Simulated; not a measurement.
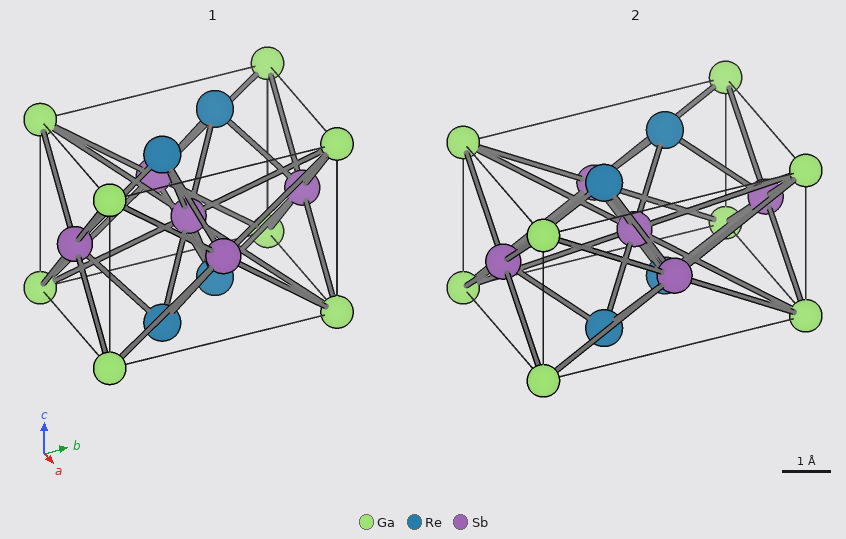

Two geometries of a crystal of GaRe₂Sb₃ (a generated structure, set up in P6/mmm) (coarse preliminary run), drawn at one scale. One is the start of a relaxation, the other its converged end. The picture is a ball-and-stick view of the cell of the calculation, seen slightly off an axis.

All numbers below come from DFT PBE, scalar-relativistic, plane waves, PAW. Set-up: plane-wave cutoff 420 eV; k-point mesh 3 × 3 × 6; occupations gaussian; smearing width 0.1 eV; no spin polarisation; cell and atoms relaxed; force threshold 0.04 eV/Å; at most 70 steps.

Q: Which geometry has the lower energy?

A: Structure 2 is the relaxed one. No atom moves by more than 0.005 Å relative to the cell. The volume changes by +15.2 %, with a = b 6.517 → 7.522 Å (+15.4 %), c 3.660 → 3.164 Å (−13.6 %). Some distances before and after: Sb–Sb 3.660 → 3.164 Å, Ga–Sb 3.737 → 4.080 Å, Re–Sb 2.625 → 2.687 Å. Bond angles that change, for instance: Re–Sb–Re 88.4° → 72.2°, Re–Sb–Re 91.6° → 107.8°, Sb–Re–Sb 88.4° → 72.2°. The space group stays P6/mmm (No. 191). The energy falls by 238 meV per atom in 7 accepted moves (9 points after the start). All forces vanish by symmetry, so only the cell relaxes. Pressure: 10.67 GPa at the start and −0.07 GPa at the end. The SCF was repeated twice at an unchanged geometry on a basis and grid sized afresh for the cell, which shifted the energy by 10.0 meV per atom at most. The run took 59 s on 1 thread of Intel(R) Xeon(R) Platinum 8259CL CPU @ 2.50GHz (Skylake/Cascade Lake) (shared host), peak memory 0.61 GiB.
